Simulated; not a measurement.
# Single-point calculation of AlGa3O6

System: AlGa3O6 (R3, 10 atoms in the cell).
Method: DFT PBEsol, spin-orbit coupling, plane waves, PAW.

The structure was built on a prototype by a generator; it need not be a known phase.

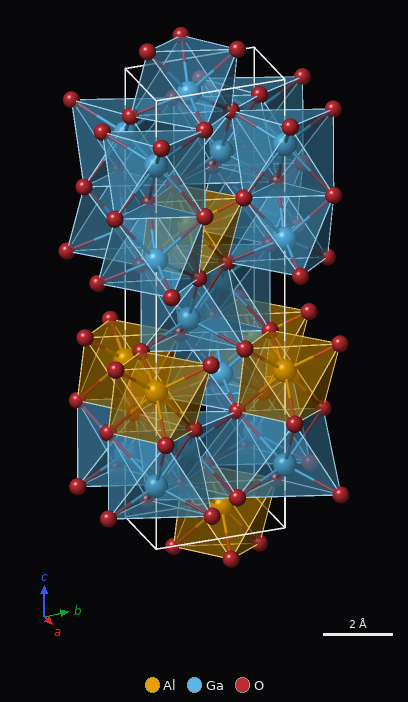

Fig. 1: The input geometry (polyhedral view of the cell 3 times as large as that of the calculation, set on its symmetry axes, seen slightly off an axis; polyhedra are completed across the faces of the cell).

The input
```yaml
crystal:
  lattice:
    - [2.4719906839, 1.4272044868, 4.4449979524]
    - [-2.4719906839, 1.4272044868, 4.4449979524]
    - [0.0, -2.8544089735, 4.4449979524]
  atoms:
    - { symbol: Al, position: [0.3504553288, 0.3504553288, 0.3504553288] }
    - { symbol: Ga, position: [0.1409985791, 0.1409985791, 0.1409985791] }
    - { symbol: Ga, position: [0.644975536, 0.644975536, 0.644975536] }
    - { symbol: Ga, position: [0.8554365698, 0.8554365698, 0.8554365698] }
    - { symbol: O, position: [0.5528398111, 0.9567095706, 0.2485773714] }
    - { symbol: O, position: [0.2485773714, 0.5528398111, 0.9567095706] }
    - { symbol: O, position: [0.9567095706, 0.2485773714, 0.5528398111] }
    - { symbol: O, position: [0.4477931183, 0.0660857918, 0.7361283231] }
    - { symbol: O, position: [0.7361283231, 0.4477931183, 0.0660857918] }
    - { symbol: O, position: [0.0660857918, 0.7361283231, 0.4477931183] }
basis:
  ecutwfc: 420
kpoints:
  mp_grid: { grid: [6, 6, 6] }
  band_path:
    path: [[0.0, 0.0, 0.0], [-0.010417, 0.145833, -0.166667]]
    npoints: 1
hamiltonian:
  xc: pbesol
scf:
  occupations: { method: gaussian, width: 0.02 }
  n_extra_bands: 16
output:
  eigenvalues: true
  write_density: true
  write_potential: true
  elf: true
  volumetric_format: npy
magnetization:
  noncollinear: true
  spin_orbit: true
```

Command:
```bash
dft run input.yaml --threads 4 --pin off --max-ram 10240MiB --backend cpu --events-out ev --progress --plain --runs-dir out
```

The program's output
```
scf.n_extra_bands = 16 over 78 filled bands (N_el = 78.0): the run solves 94 bands
Engine: dft, aarch64-unknown-linux-gnu
Pseudopotentials: kind: paw_fr
Pseudopotential: Al, paw_fr, valence charge 3, recommended cutoff 420 eV (normal), Al.paw#standard-fr
Pseudopotential: Ga, paw_fr, valence charge 13, recommended cutoff 420 eV (normal), Ga.paw#standard-fr
Pseudopotential: O, paw_fr, valence charge 6, recommended cutoff 420 eV (normal), O.paw#standard-fr
Functional definition: PBEsol
  exchange = pbesol_x
  correlation = pbesol_c
non-collinear run that drives no moment, with spin-orbit: no starting moment large enough to seed its density (crystal.atoms[].spin), no starting occupations that ask for one, no magnetisation constraint and no magnetic field, so the semilocal B_xc is pinned to zero
Crystal: 10 atoms, lattice volume = 94.093 Å³
Basis set: ecut = 420 eV, 1839 PW (Γ)
Bands: 94, of which v1, the nominal top of the filled ones, is band 78 counted from 1 (77 counted from 0)
Symmetry: 3 space group operations + 3 with time reversal
Magnetic group: BNS 146.11 (UNI 1241), of the structure as read, at distance tolerance 4.5e-5 Å
k-points: 40 of 216 (time reversal used)
Projection manifold: j_resolved (fully-relativistic pseudo-atomic orbitals)
Non-local potential: Al, projectors of the file, l = 0: 2, l = 1: 4, l = 2: 2
Non-local potential: Ga, projectors of the file, l = 0: 2, l = 1: 4, l = 2: 6, l = 3: 2
Non-local potential: O, projectors of the file, l = 0: 2, l = 1: 4, l = 2: 2
PAW form: soft (Blöchl's): semilocal exchange-correlation on the pseudo side does not see the compensation charge
PAW frozen core: Al, regenerated for the run's functional, and the local potential with it (the file was generated under x = pbe(κ = 0.804, μ = 0.2195149727645171), c = pbe(β = 0.06672455060314922))
PAW frozen core: Ga, regenerated for the run's functional, and the local potential with it (the file was generated under x = pbe(κ = 0.804, μ = 0.2195149727645171), c = pbe(β = 0.06672455060314922))
PAW frozen core: O, regenerated for the run's functional, and the local potential with it (the file was generated under x = pbe(κ = 0.804, μ = 0.2195149727645171), c = pbe(β = 0.06672455060314922))
PAW one-centre angular grid: Al, 110 points (default); XC on 64 Gauss nodes
PAW one-centre angular grid: Ga, 590 points (default); XC on 64 Gauss nodes
PAW one-centre angular grid: O, 110 points (default); XC on 64 Gauss nodes
Initial density: superposition of atomic densities (chi_scale 0.1, normalization cell, long waves kept (reshape's long-wave potential 0.06 eV rms))
Initial wavefunctions: pseudopotential atomic-orbital guess
Functional: x = pbesol(κ = 0.804, μ = 0.12345679012345678), c = pbesol(β = 0.046)
SCF iter   1: F=—  HF=-15128.530957 eV  |F-HF|=—  |Δ(HF+E_count)|=         —  Δρ=1.12e-1  dr2=5.94e0  dr2_m=0.00e0 (ungated)  ethr=3.10e-3  |M|=0.00e0 ∫|m|=0.00e0 μB  |m|>n=0.0e0 m-floor=0.0e0 τ_xc=0.0e0  β_m=0.30  ⟨swp⟩=6.3  Hψ=16361  notcnv=0  defer=71
preconditioner: auto → Resta (q_TF=auto, 2.644 Å⁻¹)  ε∞=4.3  [insulator: Δε(μ)=3.646 eV  Ē_g=18.561 eV  σ=0.020 eV  W_gap=1.00  n_scr=26 (ndim 8)  ℏωp=33.8 eV  f_vac=0.000  D(μ)=0.00/eV (n_scr^D=0)  ε∞_Penn≈4.3]
spin=Noncollinear: Resta preconditioning applied to the charge; magnetization (m_x, m_y, m_z) channels mix plain (no charge-response kernel on spin).
SCF iter   2: F=—  HF=-15127.225884 eV  |F-HF|=—  |Δ(HF+E_count)|=    1.31e0  Δρ=7.29e-2  dr2=2.52e0  dr2_m=0.00e0 (ungated)  ethr=3.10e-3  |M|=0.00e0 ∫|m|=0.00e0 μB  |m|>n=0.0e0 m-floor=0.0e0 τ_xc=0.0e0  β_m=0.55  ⟨swp⟩=2.4  Hψ=7186  notcnv=0  defer=402
SCF iter   3: F=—  HF=-15126.251467 eV  |F-HF|=—  |Δ(HF+E_count)|=   9.74e-1  Δρ=1.62e-2  dr2=1.67e-1  dr2_m=0.00e0 (ungated)  ethr=3.10e-3  |M|=0.00e0 ∫|m|=0.00e0 μB  |m|>n=0.0e0 m-floor=0.0e0 τ_xc=0.0e0  β_m=0.60  ⟨swp⟩=2.9  Hψ=6456  notcnv=0  defer=402
SCF iter   4: F=—  HF=-15126.208130 eV  |F-HF|=—  |Δ(HF+E_count)|=   4.33e-2  Δρ=4.22e-3  dr2=1.27e-2  dr2_m=0.00e0 (ungated)  ethr=2.14e-4  |M|=0.00e0 ∫|m|=0.00e0 μB  |m|>n=0.0e0 m-floor=0.0e0 τ_xc=0.0e0  β_m=0.74  ⟨swp⟩=2.1  Hψ=6247  notcnv=0  defer=402
SCF iter   5: F=—  HF=-15126.215645 eV  |F-HF|=—  |Δ(HF+E_count)|=   7.52e-3  Δρ=2.15e-3  dr2=3.14e-3  dr2_m=0.00e0 (ungated)  ethr=1.63e-5  |M|=0.00e0 ∫|m|=0.00e0 μB  |m|>n=0.0e0 m-floor=0.0e0 τ_xc=0.0e0  β_m=0.72  ⟨swp⟩=2.0  Hψ=6522  notcnv=0  defer=402
SCF iter   6: F=—  HF=-15126.215237 eV  |F-HF|=—  |Δ(HF+E_count)|=   4.09e-4  Δρ=3.13e-4  dr2=9.58e-5  dr2_m=0.00e0 (ungated)  ethr=4.02e-6  |M|=0.00e0 ∫|m|=0.00e0 μB  |m|>n=0.0e0 m-floor=0.0e0 τ_xc=0.0e0  β_m=0.86  ⟨swp⟩=2.0  Hψ=6263  notcnv=0  defer=402
SCF iter   7: F=—  HF=-15126.215303 eV  |F-HF|=—  |Δ(HF+E_count)|=   6.65e-5  Δρ=7.27e-5  dr2=6.69e-6  dr2_m=0.00e0 (ungated)  ethr=1.23e-7  |M|=0.00e0 ∫|m|=0.00e0 μB  |m|>n=0.0e0 m-floor=0.0e0 τ_xc=0.0e0  β_m=0.93  ⟨swp⟩=2.0  Hψ=6388  notcnv=0  defer=402
SCF iter   8: F=—  HF=-15126.215307 eV  |F-HF|=—  |Δ(HF+E_count)|=   4.40e-6  Δρ=2.34e-5  dr2=4.89e-7  dr2_m=0.00e0 (ungated)  ethr=8.58e-9  |M|=0.00e0 ∫|m|=0.00e0 μB  |m|>n=0.0e0 m-floor=0.0e0 τ_xc=0.0e0  β_m=0.97  ⟨swp⟩=2.0  Hψ=4796  notcnv=0  defer=402
SCF iter   9: F=—  HF=-15126.215308 eV  |F-HF|=—  |Δ(HF+E_count)|=   3.23e-7  Δρ=2.01e-5  dr2=2.71e-7  dr2_m=0.00e0 (ungated)  ethr=1.28e-10  |M|=0.00e0 ∫|m|=0.00e0 μB  |m|>n=0.0e0 m-floor=0.0e0 τ_xc=0.0e0  β_m=0.75  ⟨swp⟩=12.1  Hψ=16159  notcnv=0
SCF iter  10: F=-15126.215308 eV  HF=-15126.215308 eV  |F-HF|=8.89e-10  |Δ(HF+E_count)|=   1.40e-7  Δρ=3.26e-6  dr2=6.72e-9  dr2_m=0.00e0 (ungated)  ethr=1.28e-10  |M|=0.00e0 ∫|m|=0.00e0 μB  |m|>n=0.0e0 m-floor=0.0e0 τ_xc=0.0e0  ⟨swp⟩=1.0  Hψ=10192  notcnv=0
SCF 1 converged in 10 iterations: F = -15126.215308 eV  dr2 = 6.72e-9
  greatest PAW one-centre occupation: 0.998 electrons in one spin orbital (limit 2), on the Ga atom at site 3 (counted from 0), in its partial waves of l = 2
```

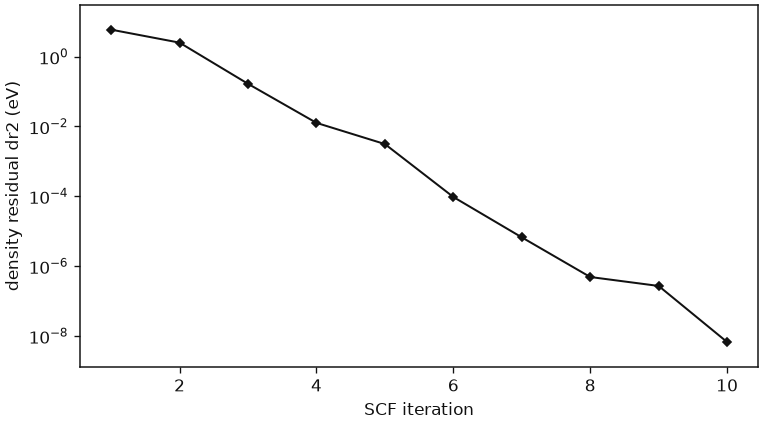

Fig. 2: Convergence of the self-consistent field: density residual dr2 against the SCF iteration. The residual falls at every step.

```
NSCF: frozen V_eff on 2 k-points
SCF converged after 10 iterations
Magnetization: |M| = 0.0000 μB,  M = (+0.0000, +0.0000, +0.0000) μB
Absolute magnetization: 0.0000 μB (∫|m|)
  site 0: m = (+0.0000, +0.0000, +0.0000) μB, |m| = 0.0000 μB  (R = 0.78 Å)
  site 1: m = (+0.0000, +0.0000, +0.0000) μB, |m| = 0.0000 μB  (R = 0.79 Å)
  site 2: m = (+0.0000, +0.0000, +0.0000) μB, |m| = 0.0000 μB  (R = 0.79 Å)
  site 3: m = (+0.0000, +0.0000, +0.0000) μB, |m| = 0.0000 μB  (R = 0.79 Å)
  site 4: m = (+0.0000, +0.0000, +0.0000) μB, |m| = 0.0000 μB  (R = 0.79 Å)
  site 5: m = (+0.0000, +0.0000, +0.0000) μB, |m| = 0.0000 μB  (R = 0.79 Å)
  site 6: m = (+0.0000, +0.0000, +0.0000) μB, |m| = 0.0000 μB  (R = 0.79 Å)
  site 7: m = (+0.0000, +0.0000, +0.0000) μB, |m| = 0.0000 μB  (R = 0.78 Å)
  site 8: m = (+0.0000, +0.0000, +0.0000) μB, |m| = 0.0000 μB  (R = 0.78 Å)
  site 9: m = (+0.0000, +0.0000, +0.0000) μB, |m| = 0.0000 μB  (R = 0.78 Å)
Free energy (F): -15126.215308 eV
Harris-Foulkes:  -15126.215308 eV  (|F-HF|=8.89e-10)
Internal energy: -15126.215308 eV  (E = F + TS)
E sigma→0 (E₀):  -15126.215308 eV
Fermi energy:    10.382124 eV
--- Per-component energies (eV) ---
  E_band       = 4.536719
  E_kinetic    = 1433.563056
  E_local      = -7232.306818  (includes V_loc(G=0)·N_el)
  E_nonlocal   = 1603.818232
  E_hartree    = 3234.266707
  E_xc         = -680.622777
  E_vxc        = -764.187891  (∫ρ·V_xc dr)
  E_paw        = -7249.709668  (= ΣΔE_a)
  E_vpaw       = -1504.897633  (= ΣTr[D̂ρ^β])
  E_aug_tail   = 0.014572  (compensation charges beyond the density's cutoff)
  E_ewald      = -6238.067277
  E_core_change = 2.828667  (= ΣΔE_core)
  E_smearing   = -0.000000  (= −TS)
  E_closure    = 0.000000  (closes the sum)
  Σ components = -15126.215308   (vs F -15126.215308, Δ=0.00e0)
--- Band table (eV; the first three rows and the last of 40) ---
  k-point 0: bands = ["-10.2901", "-10.2901", "-8.1901", "-8.1901", "-8.1888", "-8.1888", "-8.1589", "-8.1589", "-7.9577", "-7.9577", "-7.9551", "-7.9551", "-4.1098", "-4.1098", "-4.0613", "-4.0613", "-3.9897", "-3.9897", "-3.8852", "-3.8852", "-3.7931", "-3.7931", "-3.7244", "-3.7244", "-3.6685", "-3.6685", "-3.6207", "-3.6207", "-3.5710", "-3.5710", "-3.5066", "-3.5066", "-3.4474", "-3.4474", "-3.4347", "-3.4347", "-3.3262", "-3.3262", "-2.9013", "-2.9013", "-2.8524", "-2.8524", "1.5002", "1.5002", "2.2701", "2.2701", "3.2959", "3.2959", "3.3260", "3.3260", "4.3630", "4.3630", "4.8603", "4.8603", "4.8699", "4.8699", "4.9723", "4.9723", "5.3236", "5.3236", "7.5164", "7.5164", "7.5280", "7.5280", "7.9997", "7.9997", "8.0038", "8.0038", "8.3128", "8.3128", "8.3294", "8.3294", "8.4417", "8.4417", "8.5329", "8.5329", "8.5423", "8.5423", "12.0403", "12.0403", "15.4271", "15.4271", "16.0759", "16.0759", "18.3420", "18.3420", "18.9117", "18.9117", "19.0429", "19.0429", "19.4505", "19.4505", "19.8789", "19.8789"]
  k-point 1: bands = ["-10.1600", "-10.1598", "-8.3403", "-8.3372", "-8.2153", "-8.2129", "-8.1311", "-8.1291", "-7.9971", "-7.9953", "-7.9631", "-7.9604", "-4.1083", "-4.1026", "-4.0777", "-4.0353", "-4.0076", "-3.9683", "-3.8934", "-3.8688", "-3.8162", "-3.8016", "-3.7412", "-3.7317", "-3.6805", "-3.6456", "-3.6242", "-3.6073", "-3.5676", "-3.5641", "-3.5236", "-3.5033", "-3.4614", "-3.4476", "-3.4291", "-3.3984", "-3.3481", "-3.2953", "-2.9936", "-2.9564", "-2.9187", "-2.8732", "1.6448", "1.6482", "2.2022", "2.2045", "2.9964", "2.9998", "3.8257", "3.8323", "3.9920", "4.0012", "4.7047", "4.7108", "5.4094", "5.4137", "5.6145", "5.6211", "5.9174", "5.9254", "6.9302", "6.9357", "7.4136", "7.4164", "7.6533", "7.6616", "7.7651", "7.7703", "7.9812", "7.9866", "8.1082", "8.1133", "8.3058", "8.3087", "8.5511", "8.5530", "8.6532", "8.6574", "12.7948", "12.7953", "15.5332", "15.5406", "16.1302", "16.1378", "17.9599", "17.9841", "18.4348", "18.4523", "18.8272", "18.8692", "19.5083", "19.5408", "20.0730", "20.1444"]
  k-point 2: bands = ["-9.7950", "-9.7945", "-8.7249", "-8.7231", "-8.2632", "-8.2611", "-8.1363", "-8.1349", "-8.0369", "-8.0360", "-7.9740", "-7.9709", "-4.0945", "-4.0808", "-4.0620", "-4.0394", "-4.0138", "-3.9793", "-3.9258", "-3.8629", "-3.8266", "-3.8034", "-3.7617", "-3.7405", "-3.6655", "-3.6510", "-3.6023", "-3.5833", "-3.5764", "-3.5531", "-3.5356", "-3.5136", "-3.4849", "-3.4552", "-3.4016", "-3.3888", "-3.2986", "-3.2572", "-3.1472", "-3.0947", "-3.0243", "-2.9556", "1.9025", "1.9062", "2.4104", "2.4133", "2.6245", "2.6289", "3.8922", "3.8984", "4.5659", "4.5701", "5.1840", "5.1903", "5.5381", "5.5432", "6.2131", "6.2183", "6.4445", "6.4545", "6.4934", "6.4985", "6.9656", "6.9722", "7.0476", "7.0562", "7.4958", "7.5003", "7.6659", "7.6699", "7.9608", "7.9618", "8.0950", "8.1013", "8.4986", "8.5009", "8.6325", "8.6345", "14.1225", "14.1241", "15.3940", "15.3980", "15.9744", "15.9809", "17.6372", "17.6436", "18.1290", "18.1696", "18.4780", "18.5109", "19.5975", "19.6195", "20.0993", "20.1637"]
  k-point 39: bands = ["-9.4731", "-9.4731", "-9.2539", "-9.2539", "-8.2175", "-8.2175", "-8.2154", "-8.2154", "-7.9334", "-7.9334", "-7.9308", "-7.9308", "-4.0946", "-4.0946", "-4.0697", "-4.0697", "-3.9493", "-3.9493", "-3.8812", "-3.8812", "-3.8790", "-3.8790", "-3.7409", "-3.7409", "-3.6749", "-3.6749", "-3.5787", "-3.5787", "-3.5517", "-3.5517", "-3.5158", "-3.5158", "-3.4114", "-3.4114", "-3.3887", "-3.3887", "-3.3156", "-3.3156", "-3.0963", "-3.0963", "-2.9816", "-2.9816", "2.4957", "2.4957", "2.6134", "2.6134", "4.1853", "4.1853", "4.4193", "4.4193", "4.4460", "4.4460", "4.5858", "4.5858", "4.7668", "4.7668", "4.7849", "4.7849", "6.1965", "6.1965", "6.2821", "6.2821", "6.9254", "6.9254", "6.9343", "6.9343", "7.2093", "7.2093", "7.2125", "7.2125", "8.2558", "8.2558", "8.2779", "8.2779", "8.4940", "8.4940", "8.5101", "8.5101", "14.6105", "14.6105", "15.0390", "15.0390", "16.4471", "16.4471", "17.5716", "17.5716", "18.2081", "18.2081", "19.9696", "19.9696", "20.0058", "20.0058", "20.0754", "20.0754"]
```

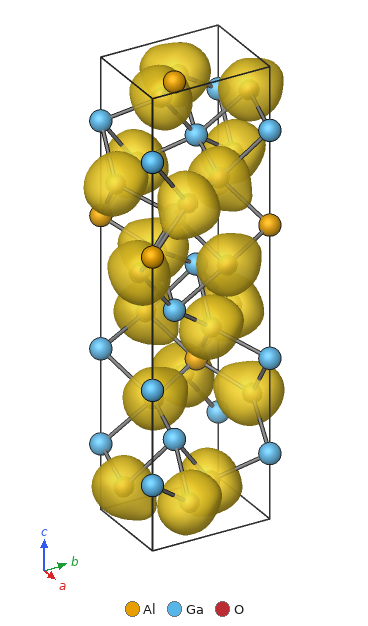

Fig. 3: Isosurface of the electron localisation function at 0.6 (yellow), seen at an oblique angle. Core shells and regions of very low density are left out. Sticks mark near contacts. The outline is the cell set on symmetry axes. Along the contacts the grid gives the following. Al–O (1.88 Å): the ELF is about 0.80 at the midpoint. Ga–O (1.92 Å): the ELF is about 0.35 at the midpoint. Core electrons are frozen (PAW), so the fields are smoothed inside the atomic spheres.

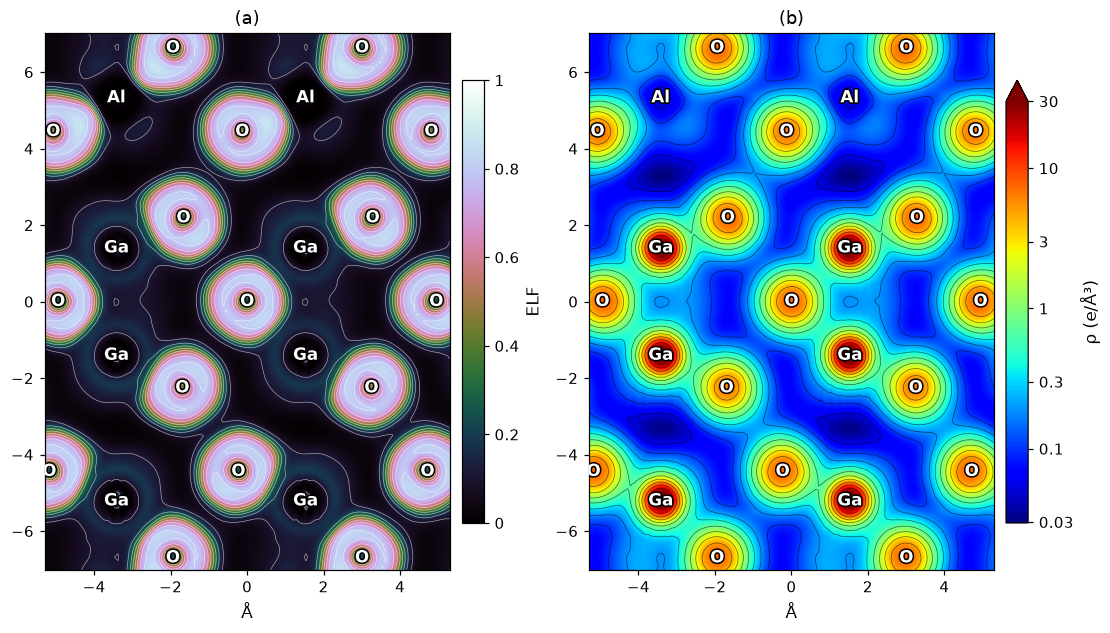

Fig. 4: (a) ELF; (b) valence pseudo-density on the (010) plane of the conventional cell. Al–O (1.88 Å): ρ at the midpoint is about 0.61 e/Å³; the ELF is about 0.80 at the midpoint. Ga–O (1.92 Å): ρ is about 0.71 e/Å³ halfway; the ELF is about 0.35 at the midpoint. Al–O (1.97 Å): the density is about 0.52 e/Å³ at the midpoint; the ELF is about 0.80 at the midpoint. Ga–O (2.10 Å): ρ is about 0.48 e/Å³ halfway; the ELF is about 0.25 at the midpoint. Away from the nuclei the density in this plane falls to 0.03 e/Å³ at its lowest.

Results in brief

| quantity | value |
| --- | --- |
| outcome | converged |
| space group (tolerance 0.01 Å) | R3 (146) |
| electrons treated | 78 |
| free energy | −15126.2153 eV |
| Fermi energy | 10.382 eV |
| gap on the k-point mesh | 3.32 eV |
| gap on the band path | 3.31 eV |
| net moment of the cell | 0.00 μB |
| integrated absolute moment | 0.00 μB |
| hardware | 4 threads of Arm Neoverse V1, 24 GiB of memory available, shared host |
| wall time | 45 s (CPU time 2.9 min) |
| peak memory | 1.3 GiB |
